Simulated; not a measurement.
**AlN (honeycomb bilayer): band gap by G0W0 on PBE**

Aim: the quasiparticle gap of AlN (honeycomb bilayer), starting from PBE.

Main program and level: unnamed code; PBE, then G0W0 on it, plane waves, PAW.

### Step 1. Set-up

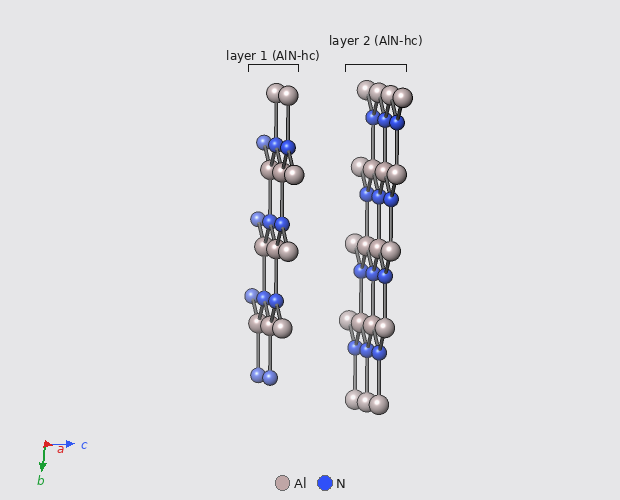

The starting structure, seen from the side, with the c axis across the page (aluminium light grey, nitrogen blue). 2×3×1 cells are drawn. Some periodic images of atoms are drawn too.

The cell holds 4 atoms: 2 Al and 2 N. Cell: a = 3.119 Å, b = 3.119 Å, c = 30.400 Å, α = 90.0°, β = 90.0°, γ = 120.0°. Regions: layer 1 (AlN-hc), 2 atoms (1 Al and 1 N); layer 2 (AlN-hc), 2 atoms (1 Al and 1 N). Vacuum lies along c.

As a file:

```cif
data_structure
_symmetry_space_group_name_H-M 'P 1'
_symmetry_Int_Tables_number 1
_cell_length_a 3.1192
_cell_length_b 3.1192
_cell_length_c 30.4000
_cell_angle_alpha 90.000
_cell_angle_beta 90.000
_cell_angle_gamma 120.000
_cell_volume 256.15
loop_
_atom_site_label
_atom_site_type_symbol
_atom_site_fract_x
_atom_site_fract_y
_atom_site_fract_z
_atom_site_occupancy
Al1 Al 0.33333 0.66667 0.44109 1
N2 N 0.66667 0.33333 0.44077 1
Al3 Al 0.33333 0.66667 0.55891 1
N4 N 0.00000 0.00000 0.55923 1
```

The structure was relaxed with PBE-D3(BJ). The runs that relaxed it are not among those shown. The Coulomb interaction is cut off across the vacuum.

### Step 2. Bands along the symmetry lines

Levels along a band path and on the mesh show where this functional puts the band edges.

This step: DFT, PBE, plane waves, PAW; PAW set soft_1.

input.yaml

```yaml
crystal:
  lattice:
    - [3.1192292217, 0.0, 0.0]
    - [-1.5596146108, 2.7013317462, 0.0]
    - [0.0, 0.0, 30.4]
  atoms:
    - { symbol: Al, position: [0.3333333333, 0.6666666667, 0.4410943221] }
    - { symbol: "N", position: [0.6666666667, 0.3333333333, 0.4407651206] }
    - { symbol: Al, position: [0.3333333333, 0.6666666667, 0.5589056779] }
    - { symbol: "N", position: [0.0, 0.0, 0.5592348794] }
  periodic: [true, true, false]
kpoints:
  mp_grid: { grid: [9, 9, 1] }
  band_path:
    path:
      - [0, 0, 0]
      - [0.5, 0, 0]
      - [0.3333333333333, 0.3333333333333, 0]
      - [0, 0, 0]
    npoints: 10
hamiltonian:
  xc: pbe
  pseudopotentials: { kind: paw, paw: { folder: soft_1 } }
scf:
  occupations: { method: fermi_dirac, width: 0.02 }
  n_extra_bands: 5
output:
  eigenvalues: true
  write_density: true
  write_potential: true
  elf: true
  volumetric_format: npy
```

Command:

```console
> dft run input.yaml --threads 4 --pin off --max-ram 17510MiB --backend cpu --events-out ev --progress --plain --runs-dir out
```

Numbers of over 12 decimals in the logs are rounded to 6 here.

The log of the run:

```text
scf.n_extra_bands = 5 over 8 filled bands (N_el = 16.0): the run solves 13 bands
Engine: dft, aarch64-unknown-linux-gnu
Pseudopotentials: kind: paw
Pseudopotential: Al, paw, valence charge 3, recommended cutoff 420 eV (normal), soft_1/Al.paw
Pseudopotential: N, paw, valence charge 5, recommended cutoff 420 eV (normal), soft_1/N.paw
Functional definition: PBE
  parameter kappa = 0.804
  parameter beta = 0.066725
  exchange = pbe_x(kappa = kappa, mu = beta*pi^2/3)
  correlation = pbe_c(beta = beta)
Crystal: 4 atoms, lattice volume = 256.153 Å³
Basis set: ecut = 420 eV, 4973 PW (Γ)
Bands: 13, of which v1, the nominal top of the filled ones, is band 8 counted from 1 (7 counted from 0)
Symmetry: 12 space group operations
Space group: P-3m1 (ITA 164), of the structure as read, at distance tolerance 6.4e-5 Å
k-points: 12 of 81
Non-local potential: Al, projectors of the file, l = 0: 2, l = 1: 2, l = 2: 1
Non-local potential: N, projectors of the file, l = 0: 2, l = 1: 2, l = 2: 1
PAW form: soft (Blöchl's): semilocal exchange-correlation on the pseudo side does not see the compensation charge
PAW one-centre angular grid: Al, 110 points (default); XC on 64 Gauss nodes
PAW one-centre angular grid: N, 110 points (default); XC on 64 Gauss nodes
Initial density: superposition of atomic densities (neutral atoms: chi_scale 0, normalization atom)
Initial wavefunctions: pseudopotential atomic-orbital guess
Functional: x = pbe(κ = 0.804, μ = 0.219515), c = pbe(β = 0.066725)
SCF iter   1: F=—  HF=-1853.830141 eV  |F-HF|=—  |Δ(HF+E_count)|=         —  Δρ=8.39e-2  dr2=2.46e1  ethr=3.10e-3  ⟨swp⟩=12.3  Hψ=1698  notcnv=0
preconditioner: auto → none  [insulator: Δε(μ)=5.261 eV  Ē_g=14.077 eV  σ=0.020 eV  W_gap=1.00  n_scr=16 (ndim 8)  ℏωp=9.3 eV  f_vac=0.700  D(μ)=0.00/eV (n_scr^D=0)  ε∞_Penn≈1.4]
SCF iter   2: F=—  HF=-1848.290329 eV  |F-HF|=—  |Δ(HF+E_count)|=    5.54e0  Δρ=5.78e-2  dr2=6.59e0  ethr=3.10e-3  ⟨swp⟩=5.8  Hψ=660  notcnv=0  defer=12
SCF iter   3: F=—  HF=-1846.532470 eV  |F-HF|=—  |Δ(HF+E_count)|=    1.76e0  Δρ=1.29e-2  dr2=2.96e-1  ethr=3.10e-3  ⟨swp⟩=3.6  Hψ=484  notcnv=0  defer=12
SCF iter   4: F=—  HF=-1846.480643 eV  |F-HF|=—  |Δ(HF+E_count)|=   5.18e-2  Δρ=3.26e-3  dr2=6.55e-2  ethr=1.85e-3  ⟨swp⟩=5.0  Hψ=455  notcnv=0  defer=12
SCF iter   5: F=—  HF=-1846.464576 eV  |F-HF|=—  |Δ(HF+E_count)|=   1.61e-2  Δρ=1.56e-3  dr2=9.58e-3  ethr=4.10e-4  ⟨swp⟩=4.5  Hψ=330  notcnv=0  defer=12
SCF iter   6: F=—  HF=-1846.462210 eV  |F-HF|=—  |Δ(HF+E_count)|=   2.37e-3  Δρ=5.61e-4  dr2=1.28e-3  ethr=5.99e-5  ⟨swp⟩=3.4  Hψ=298  notcnv=0  defer=12
SCF iter   7: F=—  HF=-1846.461797 eV  |F-HF|=—  |Δ(HF+E_count)|=   4.13e-4  Δρ=5.00e-5  dr2=2.10e-5  ethr=8.03e-6  ⟨swp⟩=3.7  Hψ=308  notcnv=0  defer=12
SCF iter   8: F=—  HF=-1846.461795 eV  |F-HF|=—  |Δ(HF+E_count)|=   2.69e-6  Δρ=2.03e-5  dr2=2.42e-6  ethr=1.31e-7  ⟨swp⟩=3.2  Hψ=324  notcnv=0  defer=12
SCF iter   9: F=—  HF=-1846.461794 eV  |F-HF|=—  |Δ(HF+E_count)|=   4.88e-7  Δρ=4.74e-6  dr2=1.11e-7  ethr=1.51e-8  ⟨swp⟩=2.8  Hψ=245  notcnv=0  defer=12
SCF iter  10: F=-1846.461794 eV  HF=-1846.461794 eV  |F-HF|=1.19e-9  |Δ(HF+E_count)|=   1.67e-8  Δρ=6.68e-7  dr2=1.51e-9  ethr=6.25e-10  ⟨swp⟩=14.1  Hψ=1103  notcnv=0
SCF 1 converged in 10 iterations: F = -1846.461794 eV  dr2 = 1.51e-9
  greatest PAW one-centre occupation: 0.793 electrons in one spin orbital (limit 2), on the N atom at site 3 (counted from 0), in its partial waves of l = 0
NSCF: frozen V_eff on 31 k-points
WARN: The output density's exchange-correlation potential varies sharply where the density is thin. Do not read a vacuum level from v_tot or v_xc, or from such a field of the output density. On a cell that repeats whose density bears no net charge and no dipole along the vacuum's axis use v_es (v_loc + v_h of the components); under efield.dipole_correction with no amplitude use v_es + v_field, which holds any externa [...]
SCF converged after 10 iterations
Free energy (F): -1846.461794 eV
Harris-Foulkes:  -1846.461794 eV  (|F-HF|=1.19e-9)
Internal energy: -1846.461794 eV  (E = F + TS)
E sigma→0 (E₀):  -1846.461794 eV
Fermi energy:    -4.099367 eV
--- Per-component energies (eV) ---
  E_band       = -161.637677
  E_kinetic    = 306.587948
  E_local      = -15605.909532  (includes V_loc(G=0)·N_el)
  E_nonlocal   = 90.426832
  E_hartree    = 7652.467200
  E_xc         = -194.835245
  E_vxc        = -209.360898  (∫ρ·V_xc dr)
  E_paw        = -1195.872029  (= ΣΔE_a)
  E_vpaw       = -48.315863  (= ΣTr[D̂ρ^β])
  E_aug_tail   = 0.001758  (compensation charges beyond the density's cutoff)
  E_ewald      = 7100.671275
  E_smearing   = -0.000000  (= −TS)
  E_closure    = 0.000000  (closes the sum)
  Σ components = -1846.461794   (vs F -1846.461794, Δ=0.00e0)
--- Band table (eV; the first three rows and the last of 12) ---
  k-point 0: bands = [... 4 lower, -6.0870, -6.0870, -6.0751, -6.0751, -2.8487, -1.3557 (-1.3557°), -0.1850 (-0.2067°), 0.2172, ... 1 higher]
  k-point 1: bands = [... 4 lower, -6.7331, -6.6367, -6.1901, -6.1648, -2.3674, -1.0314 (-1.0316°), 0.0290 (0.0127°), 0.5241, ... 1 higher]
  k-point 2: bands = [... 4 lower, -7.4722, -6.4672, -6.4286, -6.3860, -1.4453, -0.3652 (-0.3652°), 0.4083 (0.4066°), 1.3029, ... 1 higher]
  k-point 11: bands = [... 4 lower, -8.9810, -8.9810, -5.3898, -5.3898, -0.5847, 1.5028, 2.3532, 2.9325, ... 1 higher]
  ° read free of the cell's end (the report's vacuum.weakly_bound_levels)
```

Wall time 2.2 s (4 threads of Arm Neoverse V1, shared host); peak memory 0.48 GiB.

Reading the cycles: dr2 is the Hartree energy of the density residual (eV), the measure of convergence; HF is the Harris–Foulkes estimate of the energy, which meets the free energy F at convergence.

Numbers from this step:

```
filled bands                    : 8
gap                             : 2.513 eV
valence top at                  : k = (0.300, 0.300, 0.000)
conduction bottom at            : Γ
least direct gap                : 3.226 eV
cell height                     : 30.40 Å
thickness between outer atoms   : 3.601 Å
ionisation potential (top face) : 5.362 eV
electron affinity (top face)    : 2.849 eV
```

Over mesh and path the gap is 2.513 eV, from k = (0.300, 0.300, 0.000) to k = Γ. The least direct gap found is 3.226 eV, at k = Γ. On the 9×9×1 mesh alone the same run gives 2.541 eV, so that mesh misses an edge of PBE: 2.541 − 2.513 = +0.028 eV. The program's warnings for this run: xc potential rough in thin density.

Electronic bands along the path, in eV, zero at the top of the highest nominally filled band; v1 is the highest filled band, c1 the lowest empty one:

```csv
point,v4,v3,v2,v1,c1,c2,c3,c4
Γ,-0.73,-0.73,-0.71,-0.71,2.51,4.01,5.18,5.58
M,-1.48,-1.42,-0.44,-0.23,4.30,5.59,6.24,6.99
K,-3.62,-3.62,-0.03,-0.03,4.78,6.86,7.71,8.29
Γ,-0.73,-0.73,-0.71,-0.71,2.51,4.01,5.18,5.58
```

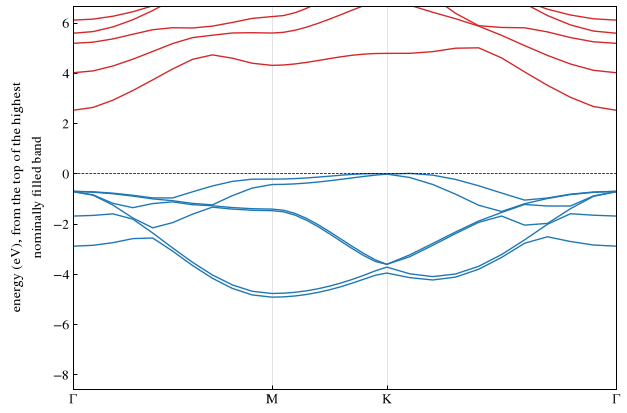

Electronic bands along the path; lines of filled and empty bands in two colours.

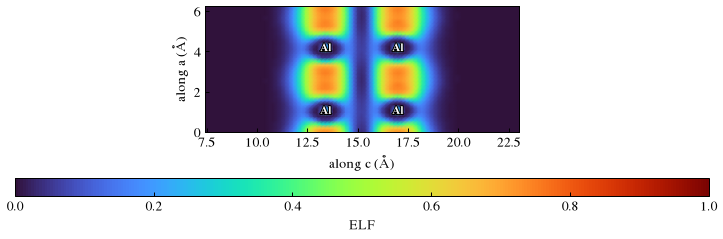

ELF in the ca plane at fractional y = 0.667, with atoms of Al within 0.2 Å of it. It is the smooth field of the valence electrons, not physical close to the nuclei. The far vacuum is left out of the map.

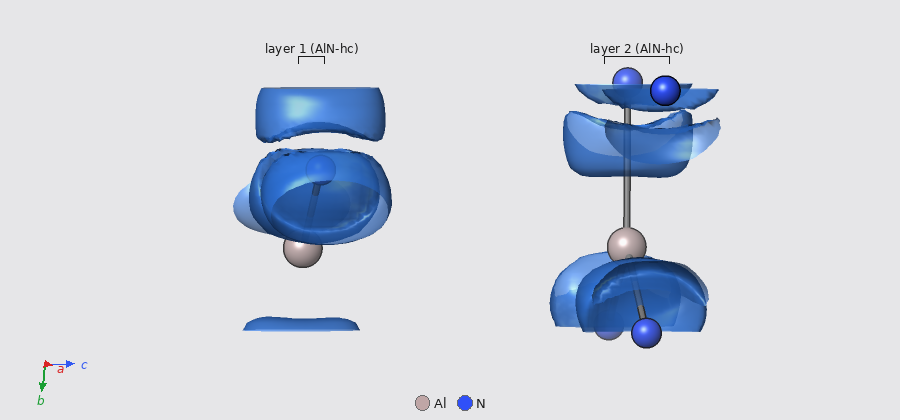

Surface of ELF = 0.81. Bonds to atoms that aren't drawn are left out.

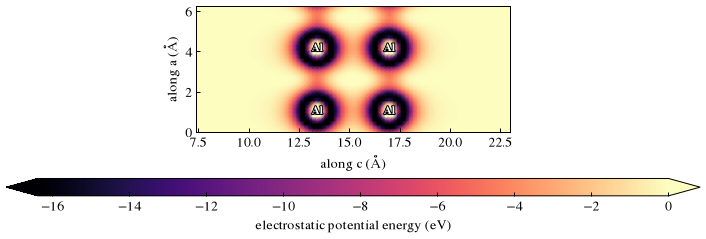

Electrostatic potential energy in the ca plane at fractional y = 0.667, with atoms of Al within 0.2 Å of it. With pseudopotentials it is smooth inside the atoms' cores, unlike the true potential. The far vacuum is left out of the map.

### Step 3. The quasiparticle correction

G0W0 replaces the xc potential by a self-energy built once from the orbitals of the start. Levels are corrected in the window of bands that the input names, at points of the mesh.

This step: G0W0 on PBE, plane waves, PAW; PAW set soft_1.

input.yaml, the sections that differ from step 2:

```yaml
kpoints:
  mp_grid: { grid: [6, 6, 1] }
scf:
  occupations: { method: fixed }
  convergence: { dr2_threshold: 1.0e-10 }
gw:
  n_empty_bands: 377
  ecut_chi: 75.0
  qp_bands: [v2, c2]
  qp_kpoints: band_edges
  screening: { model: contour_deformation }
# crystal, hamiltonian: as in step 2
# output: removed
```

The log of the run:

```text
[...]
Crystal: 4 atoms, lattice volume = 256.153 Å³
Basis set: ecut = 420 eV, 4973 PW (Γ)
Bands: 12, of which v1, the nominal top of the filled ones, is band 8 counted from 1 (7 counted from 0)
[... 1 set-up line as in the run before ...]
[...]
k-points: 7 of 36
[...]
SCF iter   1: F=—  HF=-1853.829744 eV  |F-HF|=—  |Δ(HF+E_count)|=         —  Δρ=8.40e-2  dr2=2.47e1  ethr=3.10e-3  ⟨swp⟩=7.0  Hψ=614  notcnv=0  defer=11
[...]
SCF iter  11: F=-1846.460301 eV  HF=-1846.460301 eV  |F-HF|=1.89e-11  |Δ(HF+E_count)|=  8.80e-11  Δρ=4.00e-8  dr2=7.97e-12  ethr=1.00e-12  ⟨swp⟩=11.6  Hψ=659  notcnv=0
SCF 1 converged in 11 iterations: F = -1846.460301 eV  dr2 = 7.97e-12
[...]
NSCF: frozen V_eff on 7 k-points
G₀W₀ screening: q 1/7
[... further progress lines ...]
SCF converged after 11 iterations
Free energy (F): -1846.460301 eV
[...]
Internal energy: -1846.460301 eV  (E = F + TS)
E sigma→0 (E₀):  -1846.460301 eV
Fermi energy:    -5.388209 eV
[...]
--- Band table (eV; the first three rows and the last of 7) ---
  k-point 0: bands = [... 4 lower, -6.0851, -6.0851, -6.0731, -6.0731, -2.8478, -1.3548 (-1.3549°), -0.1846, 0.2175]
  k-point 1: bands = [... 4 lower, -7.3090, -6.6817, -6.2984, -6.2640, -1.9241, -0.7148 (-0.7149°), 0.2427, 0.8679]
  k-point 2: bands = [... 4 lower, -6.7372, -6.6734, -6.6182, -5.9347, -0.6655, 0.1124, 0.4630, 2.2033]
  k-point 6: bands = [... 4 lower, -8.9793, -8.9793, -5.3882, -5.3882, -0.5838, 1.5037, 2.3543, 2.9333]
  ° read free of the cell's end (the report's vacuum.weakly_bound_levels)
--- G₀W₀: contour deformation, 6 samples at zero and on the imaginary axis and 2 off it, 36 q-points, 377 empty bands' worth ---
  eigenvalues of the whole cell's RPA ε∞ on this k-mesh (on a slab, of 1 + 4πα/V) = 1.1681, 1.7353, 1.7353; static W/v taken at q = 0 is 0.697841
  gw.qp_kpoints: band_edges: 6 of 7 stored k-points solved, in 1 pass; an edge of the gap read off the rows below is read off those points alone
    valence top: of the k-points left out ik 4 came nearest to being solved in a further pass, in band 8 (counted from 1, as in the quasiparticle table): it holds the edge there only if its correction is more favourable than any solved in that band by at least 0.693 eV; those differ by 0.147 eV
    conduction bottom: of the k-points left out ik 4 came nearest to being solved in a further pass, in band 9 (counted from 1, as in the quasiparticle table): it holds the edge there only if its correction is more favourable than any solved in that band by at least 2.084 eV; those differ by 0.177 eV
    ik  band        ε_KS         Σx   Σc(E_QP)       V_xc       Z   E_QP_lin       E_QP  E_QP is
     0     7     -6.0731   -22.1681     3.3601   -17.8368  0.7568    -7.0622    -7.0441  root
     0     8     -6.0731   -22.1681     3.3601   -17.8368  0.7568    -7.0622    -7.0441  root
     0     9     -2.8478    -5.6760    -2.6707    -9.1471  0.8253    -2.0393    -2.0474  root
     0    10     -1.3548    -4.7564    -2.3387    -7.9587  0.8360    -0.4799    -0.4912  root
     1     7     -6.2984   -22.0781     3.4124   -17.6498  0.7549    -7.3348    -7.3142  root
     1     8     -6.2640   -22.1238     3.4043   -17.7128  0.7552    -7.2907    -7.2707  root
     1     9     -1.9241    -5.8085    -2.6624    -9.3217  0.8193    -1.0631    -1.0733  root
     1    10     -0.7148    -4.1837    -2.2143    -7.2239  0.8380     0.1223     0.1111  root
     2     7     -6.6182   -22.0592     3.4880   -17.5054  0.7521    -7.7078    -7.6840  root
     2     8     -5.9347   -18.7590     2.8701   -14.7706  0.7501    -7.0814    -7.0530  root
     2     9     -0.6655    -6.1843    -3.2931   -10.4551  0.7966     0.3290     0.3121  root
     2    10      0.1124    -4.2720    -2.8593    -8.0378  0.8189     1.0340     1.0189  root
     3     7     -5.8030   -18.9305     2.9004   -14.9163  0.7495    -6.9451    -6.9168  root
     3     8     -5.5883   -19.1005     2.8212   -15.2123  0.7519    -6.6797    -6.6553  root
     3     9     -1.0611    -4.8208    -3.3183    -8.9776  0.8077    -0.2114    -0.2227  root
     3    10      0.2256    -4.3578    -3.3397    -8.6313  0.8135     1.1743     1.1594  root
     5     7     -5.9488   -18.4734     2.8524   -14.4766  0.7497    -7.1236    -7.0932  root
     5     8     -5.5152   -19.3234     2.8373   -15.4381  0.7519    -6.5863    -6.5632  root
     5     9     -0.6143    -5.3988    -3.3912    -9.6969  0.7977     0.3070     0.2925  root
     5    10      0.7469    -4.2124    -3.2568    -8.4032  0.8069     1.6987     1.6809  root
     6     7     -5.3882   -19.4870     2.8368   -15.6193  0.7521    -6.4410    -6.4190  root
     6     8     -5.3882   -19.4870     2.8368   -15.6193  0.7521    -6.4410    -6.4190  root
     6     9     -0.5838    -4.5005    -3.5501    -8.8843  0.8001     0.2626     0.2498  root
     6    10      1.5037    -4.2831    -3.6593    -8.9230  0.7862     2.5079     2.4842  root
```

Elapsed: 60 s, on 4 threads; peak memory 1.8 GiB; 3.9 min of CPU time.

Numbers from this step:

- bands summed: 385
- plane waves in the screening matrix: 367
- q-points in the mesh: 36
- G0W0 gap over the corrected points: 4.372 eV
- k of the valence top: 0.3333, 0.3333, 0
- k of the conduction bottom: 0, 0, 0
- starting gap on the mesh: 2.540 eV
- Z at the valence top: 0.7521
- Z at the conduction bottom: 0.8253
- least direct G0W0 gap over the corrected points: 4.997 eV

Over 6 of 7 irreducible mesh points the G0W0 gap is 4.372 eV, from k = (0.333, 0.333, 0.000) to k = Γ. The PBE gap of this run on the mesh is 2.540 eV. The two states that bound the G0W0 gap lie that far apart at the start, so the correction of the gap is 4.372 − 2.540 = +1.832 eV. The start of this run differs from the step before in mesh (9×9×1 and 6×6×1).

Labels follow the order of the start: v1 is the top filled band, c1 the lowest empty one; levels that stay degenerate share a row, the window can cut a multiplet, doubted levels are not marked in this list, bands outside the window were not corrected, and the list may be a part of the corrected levels. Levels before and after the correction, in eV, zero at the valence-band top of each column:

```csv
,conduction bottom,valence top
Kohn-Sham,2.54,0.00
G0W0,4.37,0.00
```

```
                           level  occupation  energy (eV)
Kohn-Sham                Γ v2-v1           2       -0.685
Kohn-Sham                   Γ c1           0        2.540
Kohn-Sham                   Γ c2           0        4.033
Kohn-Sham  (0.333 0.333 0) v2-v1           2        0.000
Kohn-Sham     (0.333 0.333 0) c1           0        4.804
Kohn-Sham     (0.333 0.333 0) c2           0        6.892
     G0W0                Γ v2-v1           2       -0.625
     G0W0                   Γ c1           0        4.372
     G0W0                   Γ c2           0        5.928
     G0W0  (0.333 0.333 0) v2-v1           2        0.000
     G0W0     (0.333 0.333 0) c1           0        6.669
     G0W0     (0.333 0.333 0) c2           0        8.903
```

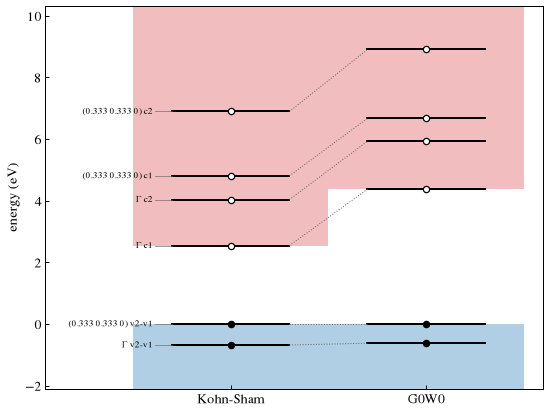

Levels before and after the correction. Shaded: valence and conduction bands. Filled marks are occupied levels, open marks empty ones.

The parts of the quasiparticle energy for the two states that bound the G0W0 gap, in eV on the run's own scale (QP = start + Σx + Σc − Vxc, with Σc at the quasiparticle energy):

```
             edge                      k  band   start       Σx      Σc      Vxc      Z      QP
      valence top  (0.333, 0.333, 0.000)     7  −5.388  −19.487   2.837  −15.619  0.752  −6.419
conduction bottom                      Γ     9  −2.848   −5.676  −2.671   −9.147  0.825  −2.047
```

### Step 4. The runs together

Each gap is the least one over the points named; times are wall times on shared hosts, not benchmarks. A G0W0 time includes the run's own self-consistent start. Rows marked * are further runs, not shown as steps, whose inputs differ from the G0W0 step on the same start in the columns given; solver thresholds can differ too.

```csv
level,mesh,"files, cutoff","bands summed, screening",points,gap (eV),valence top,conduction bottom,least direct gap (eV),time
PBE,9×9×1,"soft_1 PAW, 420 eV",-,mesh and path,2.513,"(0.300, 0.300, 0.000)",Γ,3.226,2.2 s
G0W0@PBE*,6×6×1,"soft_1 PAW, 420 eV","160, 41 eV",6 of 7 irreducible mesh points,4.149,"(0.333, 0.333, 0.000)",Γ,4.733,13 s
G0W0@PBE,6×6×1,"soft_1 PAW, 420 eV","385, 75 eV",6 of 7 irreducible mesh points,4.372,"(0.333, 0.333, 0.000)",Γ,4.997,60 s
```

### Step 5. Results

| Quantity | Value |
| --- | --- |
| PBE gap over mesh and path | 2.513 eV, from k = (0.300, 0.300, 0.000) to k = Γ |
| G0W0@PBE gap over 6 of 7 irreducible mesh points | 4.372 eV, from k = (0.333, 0.333, 0.000) to k = Γ |
| GW settings | 6×6×1 mesh, 377 empty bands, screening to 75 eV, PAW set soft_1 files |
| known limits | finite bands, screening cutoff and k mesh; no spin-orbit coupling in G0W0 |

Over 6 of 7 irreducible mesh points the G0W0 gap is 4.372 eV, from k = (0.333, 0.333, 0.000) to k = Γ. The PBE gap of this run on the mesh is 2.540 eV. The two states that bound the G0W0 gap lie that far apart at the start, so the correction of the gap is 4.372 − 2.540 = +1.832 eV. The valence state moves by −6.419 − (−5.388) = −1.031 eV and the conduction state by −2.047 − (−2.848) = +0.801 eV, on the run's own scale; with 160 bands the edge states move by −0.793 and +0.816 eV, so the split between the edges depends on the bands and cutoff. Over mesh and path, PBE puts the valence top at k = (0.300, 0.300, 0.000), where no G0W0 correction was computed. The G0W0 gap over the whole zone is therefore not known from this run; at its settings it can only be equal to or under the 4.372 eV found, and no correction is carried over from another point. For the start itself the gap is 2.513 eV over mesh and path and 2.540 eV on the mesh of the G0W0 run, in runs that differ in mesh (9×9×1 and 6×6×1). From 160 bands and 41 eV to 385 bands and 75 eV the gap moves by 4.372 − 4.149 = +0.223 eV; bands and screening cutoff rise together, so their parts are not told apart. Two runs can't test a law of convergence, so the limit is not known. The G0W0 runs are scalar-relativistic. No pair of G0W0 runs that differ in the mesh alone is shown (6×6×1 is a supercell whose nearest images lie 19 Å apart), so the error from the mesh is not known here. G0W0 is shown with one set of atomic data (soft_1 PAW), so the error from the files is not known here.

[Paths, hosts, dates, memory and timing lines, banners, echoed tables and standing remarks are left out of the program output.]

[Logs are printed without paths, hosts, clocks, repeated set-up lines and the standing remarks that a program may print on its own settings, such as how far it seeks lower states.]

[Runs of the session that timed out or met a known fault of the program may be left out.]

[Cells called generated may have been cut or substituted from an entry of the Crystallography Open Database or the Materials Project.]

[Hosts, paths, dates, database ids (printed as entryN), source tags and the programs' standing remarks are cut or masked in the printed files.]
